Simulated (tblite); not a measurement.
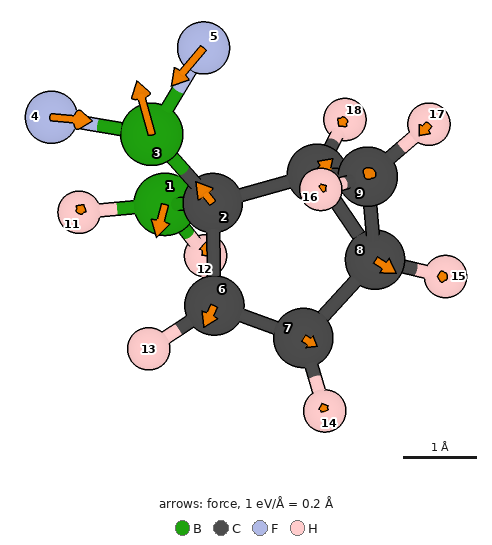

Starting geometry of C₆H₈B₂F₂ with the computed forces as orange arrows. A ball-and-stick model, seen at a tilt.

Computed with GFN2-xTB geometry optimisation, gas phase (tblite). 

What follows when this structure is relaxed?

It isn't relaxed: the largest force vector, on a B atom, is 4.18 eV/Å. The final displacements follow the starting forces only in part (cosine between the two patterns 0.33). The largest move after the best rigid fit is that of an F atom, 0.95 Å. By element the largest moves are F 0.95 Å, H 0.57 Å, B 0.55 Å, C 0.29 Å. Some distances before and after: B–C 2.457 → 1.849 Å, B–F 1.470 → 1.325 Å, C–C 1.474 → 1.523 Å, B–C 1.583 → 1.540 Å. Among the angles between lasting bonds that change: B–C–C 105.4° → 72.7°, B–C–C 110.7° → 120.8°, C–B–F 115.4° → 123.0°. Among other motions, torsion angles change about C–C by about 20°. Over 76 geometry steps the energy falls by 1.749 eV.
